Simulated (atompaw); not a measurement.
# A PAW (atompaw) potential for Mo, from input to tests

Do these settings give a usable potential? It is generated, then checked for scattering, ghosts and hardness.

Method: atompaw 4.2.0.5, LDA (PW92), scalar-relativistic.

## 1. Settings

Typed settings, in words:

| Item | Value |
| --- | --- |
| element | molybdenum (Mo, Z = 42) |
| type | PAW |
| frozen core | [Ar] 3d10 |
| valence charge | 14 |
| reference configuration | 4s2 4p6 4d3 5s0 5p0 (charge +3) |
| partial waves | 4s (bound): rc 1.60 bohr; 5s (bound, empty): rc 2.00 bohr; 4p (bound): rc 2.00 bohr; 5p (bound, empty): rc 2.00 bohr; 4d (bound): rc 1.75 bohr; 4d channel at 1.95 Ry: rc 1.75 bohr |
| local potential | bessel scheme, radius 1.45 bohr |
| core correction | smooth core density matched at 1.75 bohr |
| augmentation charge | besselshape compensation charge, radius 1.65 bohr; PAW radius 2.00 bohr; waves and projectors: custom polynom gramschmidtortho |

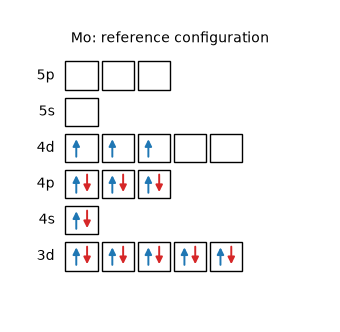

The outer shells as boxes. The arrows follow Hund's rule for the drawing; the calculation itself is spin-unpolarised.

An earlier all-electron run gives the scale for the radii.

All-electron outer shells of the reference configuration (LDA (PW92), scalar-relativistic, ld1.x):

```tsv
shell	level (eV)	outermost node (bohr)	outermost maximum (bohr)
3d	-254.16	–	0.32
4s	-96.38	0.51	0.99
4p	-70.14	0.52	1.06
4d	-33.11	0.52	1.32
5s	-26.93	1.30	2.46
5p	-20.73	1.45	2.82
4f	-9.96	–	3.45
```

## 2. Generation

Input file Mo.input:

```
Mo 42
LDA-PW scalarrelativistic loggrid 1500 logderivrange -9 5 351
5 5 4 0 0 0
5 0 0
5 1 0
4 2 3
0 0 0
c
c
c
v
v
c
c
v
v
c
v
2
2.00 1.65 1.45 1.75
n
n
y
1.95
n
custom polynom gramschmidtortho besselshape
bessel
1.60
2.00
2.00
2.00
1.75
1.75
PWSCFOUT
UPFDX 0.0125d0 UPFXMIN -7.d0 UPFZMESH 42.d0
END
```

Command:

```bash
$ atompaw < Mo.input > Mo.log
```

The output, the file Mo (summary file):

```text
 Completed calculations for Mo (AE)

 Exchange-correlation type: LDA, Perdew-Wang correlation

 Radial integration grid is logarithmic 
 r0 =   2.0453037E-04 h =   8.5902757E-03   n =      1500 rmax =   8.0000000E+01

 Scalar relativistic calculation

 AEatom converged in  22 iterations
   nz     =  42.00
   delta  =       9.463560304583E-17

 All Electron Orbital energies:         
  n  l      occupancy      energy
  1  0      2.0000000E+00 -1.4573321E+03
  2  0      2.0000000E+00 -2.0796323E+02
  3  0      2.0000000E+00 -3.7355717E+01
  4  0      2.0000000E+00 -7.0839304E+00
  5  0      0.0000000E+00 -1.9790561E+00
  2  1      6.0000000E+00 -1.8631048E+02
  3  1      6.0000000E+00 -3.0260849E+01
  4  1      6.0000000E+00 -5.1552711E+00
  5  1      0.0000000E+00 -1.5234287E+00
  3  2      1.0000000E+01 -1.8680550E+01
  4  2      3.0000000E+00 -2.4337305E+00

 Total energy
   Total                    :    -8085.17534314109616

 ---
 Completed calculations for Mo (SC)

 Exchange-correlation type: LDA, Perdew-Wang correlation

 Radial integration grid is logarithmic 
 r0 =   2.0453037E-04 h =   8.5902757E-03   n =      1500 rmax =   8.0000000E+01

 Scalar relativistic calculation

 SCatom converged in   2 iterations
   nz     =  42.00
   delta  =       1.820269975641E-17

 Valence Electron Orbital energies:         
  n  l      occupancy      energy
   4  0      2.0000000E+00 -7.0839304E+00
   5  0      0.0000000E+00 -1.9790561E+00
   4  1      6.0000000E+00 -5.1552711E+00
   5  1      0.0000000E+00 -1.5234287E+00
   4  2      3.0000000E+00 -2.4337305E+00

 Total energy
   Total                    :    -8085.17534313813030
   Valence                  :     -350.94312257398025

 PAW parameters: 
       lmax =            2
         rc =    2.0071163154526737     
        irc =         1071
   rc_shape =    1.6614517351398801     
    rc_vloc =    1.4605611252373729     
    rc_core =    1.7644356134583645     
   Vloc: truncated form - Vps(r)=A.sin(qr)/r for r<rc
   Projector type: polynomial pseudization + Gram-Schmidt ortho.
   Bessel compensation charge shape zeroed at   1.6615E+00

 Number of basis functions     6
 No.   n  nodes  l      Energy         Cp coeff         Occ
  1    4    3    0   -0.7083930E+01  0.1000000E+01  0.2000000E+01
  2    5    4    0   -0.1979056E+01  0.3200031E+00  0.0000000E+00
  3    4    2    1   -0.5155271E+01  0.1000000E+01  0.6000000E+01
  4    5    3    1   -0.1523429E+01  0.2910616E+00  0.0000000E+00
  5    4    1    2   -0.2433730E+01  0.1000000E+01  0.3000000E+01
  6  999    2    2    0.1950000E+01 -0.8106630E-01  0.0000000E+00

 Eigenvalues of overlap operator (in the basis of projectors):
    1        4.60224619E-01
    2        1.87963156E+00
    3        2.51553852E+00
    4        5.04488653E+00
    5        5.23062078E+00
    6        5.04750145E+01

 Orbital leakage outside PAW augmentation regions
   orb  is_core?  %out_of_sphere
   1 0    T           0.00
   2 0    T           0.00
   3 0    T           0.00
   4 0    F           2.06
   5 0    F          80.84
   2 1    T           0.00
   3 1    T           0.00
   4 1    F           5.07
   5 1    F          88.92
   3 2    T           0.00
   4 2    F          23.82

 Summary of PAW energies
   Total valence energy     :   -350.94313332788624
   Smooth energy            :     89.85835614186965
   One center               :   -440.80148946975589
   Smooth kinetic           :     33.74467942675684
   Vloc energy              :     18.59937955136693
   Smooth exch-corr         :    -12.09290335571600
   One-center xc            :   -224.39064827137150
```

Run time: 1.7 s. Hardware: 1 thread, shared host.

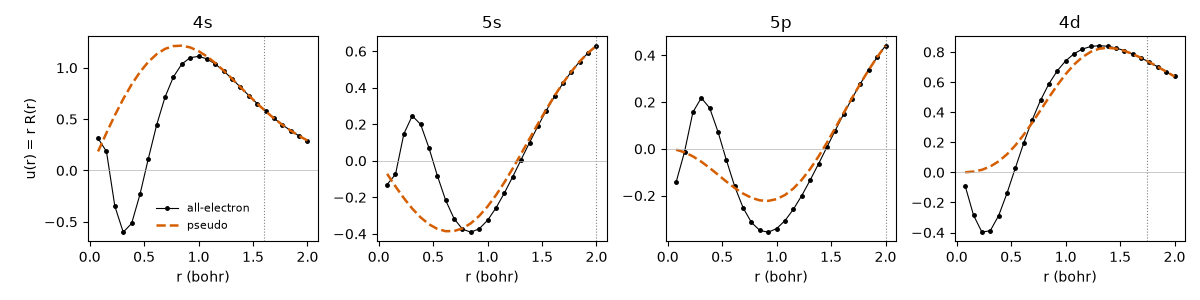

Bound waves of the atom and their pseudo partners (4s, 5s, 5p, 4d), with the matching radii dotted. The curves join 26 sampled radii, too few to resolve the innermost nodes.

## 3. Does it scatter like the atom?

Taken from the files of the generation run. The phase is arctan(r·u′/u) with u = r·R, unwrapped, with energies in Ry. A pole is an energy at which the radial function vanishes at the test radius. The pseudo phase is shifted by a multiple of π to meet the all-electron one at the reference energy. Levels narrower than the energy grid can be missing from the poles. The last column is the largest difference on the grid between −1 and +1 Ry.

| channel | radius (bohr) | reference (Ry) | poles AE | poles PS | window around the reference with phases within 0.05 rad (Ry) | largest difference near zero (rad) |
| --- | --- | --- | --- | --- | --- | --- |
| s | 2.01 | -1.98 | -6.75 | -6.75, 4.24 | below 4.4 | 0.027 |
| p | 2.01 | -1.52 | -4.58 | -4.57 | below 0.6 | 0.066 |
| d | 2.01 | -2.43 | -1.07 | -1.07 | the whole range | 0.000 |

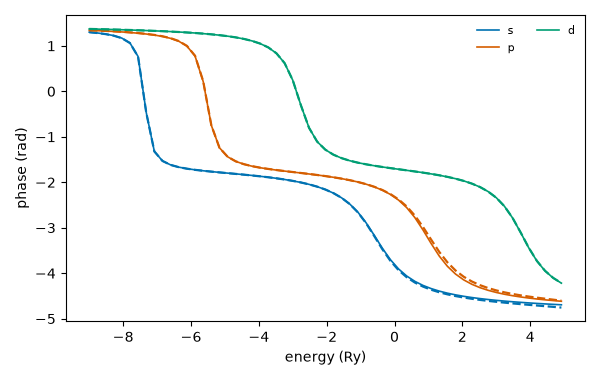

All-electron (solid) and pseudo (dashed) phases against energy.

## 4. Cutoff and ghost test in a Bessel basis

This step uses the generator's waves and projectors in a separate script. Basis: spherical Bessel functions vanishing at 20 bohr, q² up to the cutoff; potential fixed at the reference.

All-electron valence levels (Ry): 4s -7.0839, 5s -1.9791, 4p -5.1553, 5p -1.5234, 4d -2.4337. The lowest levels of each channel (Ry) by cutoff; the last column sums, over occupied levels, occupation times the distance from the level at 400 Ry. A positive value at high cutoff is not a bound level.

| cutoff (Ry) | s #1 | s #2 | p #1 | p #2 | d #1 | f #1 | Σ f·Δε (mRy) |
| --- | --- | --- | --- | --- | --- | --- | --- |
| 8 | -6.8748 | -1.9464 | -4.6975 | -1.4132 | -1.8265 | -0.6927 | 4987.0 |
| 12 | -7.0590 | -1.9773 | -5.0832 | -1.5042 | -2.1295 | -0.7017 | 1394.8 |
| 18 | -7.0832 | -1.9786 | -5.1526 | -1.5227 | -2.3765 | -0.7060 | 189.0 |
| 25 | -7.0834 | -1.9789 | -5.1539 | -1.5230 | -2.4275 | -0.7070 | 28.2 |
| 30 | -7.0837 | -1.9790 | -5.1547 | -1.5233 | -2.4325 | -0.7071 | 7.5 |
| 40 | -7.0839 | -1.9790 | -5.1552 | -1.5234 | -2.4330 | -0.7071 | 2.8 |
| 50 | -7.0839 | -1.9790 | -5.1552 | -1.5234 | -2.4336 | -0.7071 | 0.8 |
| 60 | -7.0839 | -1.9790 | -5.1553 | -1.5234 | -2.4337 | -0.7071 | 0.3 |
| 400 | -7.0839 | -1.9790 | -5.1553 | -1.5234 | -2.4337 | -0.7071 | 0.0 |

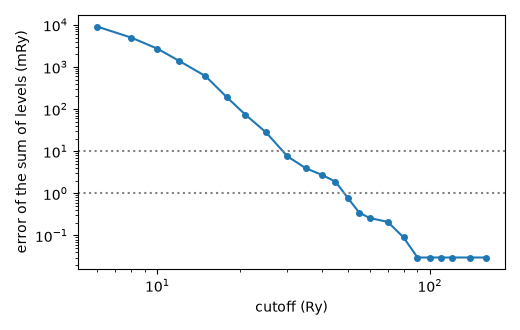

Occupation-weighted error of the valence levels against the cutoff; the dotted lines mark 10 and 1 mRy.

The sum stays within 10 mRy from 30 Ry and within 1 mRy from 50 Ry. The sum leaves out empty levels, which can need more. Ghost test: no level below the all-electron spectrum of its channel (s, p, d, f tested).

## 5. Summary of results

```
                                                quantity                                      value
               cutoffs for 10 and 1 mRy, occupied levels                            30 Ry and 50 Ry
                                            bound ghosts                                 none found
largest phase difference near zero energy, channels read                                  0.066 rad
         lowest eigenvalue of the overlap (Bessel basis)                                  0.605 (s)
        share of valence orbitals outside the PAW sphere  4s 2 %, 5s 81 %, 4p 5 %, 5p 89 %, 4d 24 %
                                                UPF file                                    written
```

It counts as soft on the atom at that tolerance, with 30 Ry needed at the looser tolerance. The slowest occupied level is 4d: taken alone it needs 40 Ry to come within 1 mRy, against 30 Ry for 4p. No bound ghost shows below the valence levels. Near zero energy the largest phase difference among the channels read is 0.07 rad, in the p channel. All of this concerns the isolated atom, not yet a solid.
